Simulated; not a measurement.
# 1T-BiTeI 3 layers from above and from the side

1T-BiTeI 3 layers; a = 4.374 Å in the plane. This is the relaxed structure, by r²SCAN with D4 dispersion.

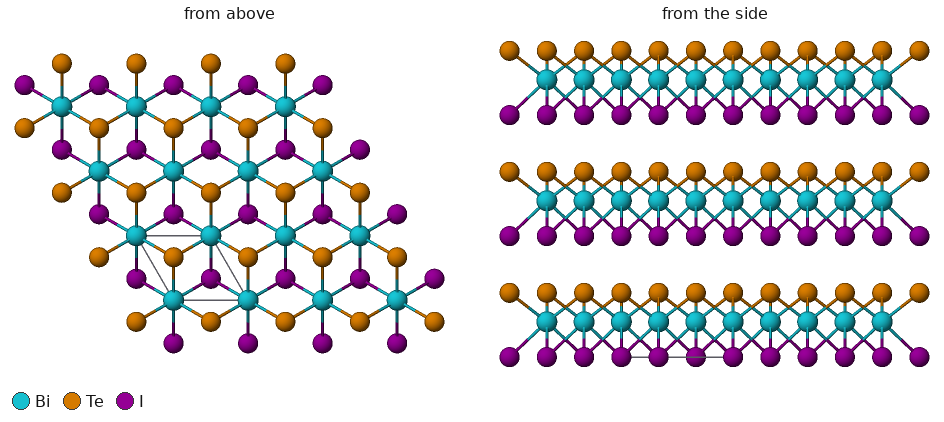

Three layers lie on one another. The gap between them, from the highest nuclei of one to the lowest of the next, measures 3.33 Å, and no bonds cross it. The closest atoms on its two sides are 4.18 Å apart. Each Bi has three Te and three I neighbours, 3.04–3.27 Å away, at the corners of a distorted octahedron. Seen from above, the upper and lower neighbours of Bi show at different places, turned by about 60°, which tells the octahedron from a prism.

Cost of the run (cell relaxation, r2SCAN-D4, BiTeI, 9 atoms, k-mesh 12×12×1, cutoff 500 eV): 7.5 min of wall time on 8 threads of AMD EPYC 7B13 (Zen 3), shared host.
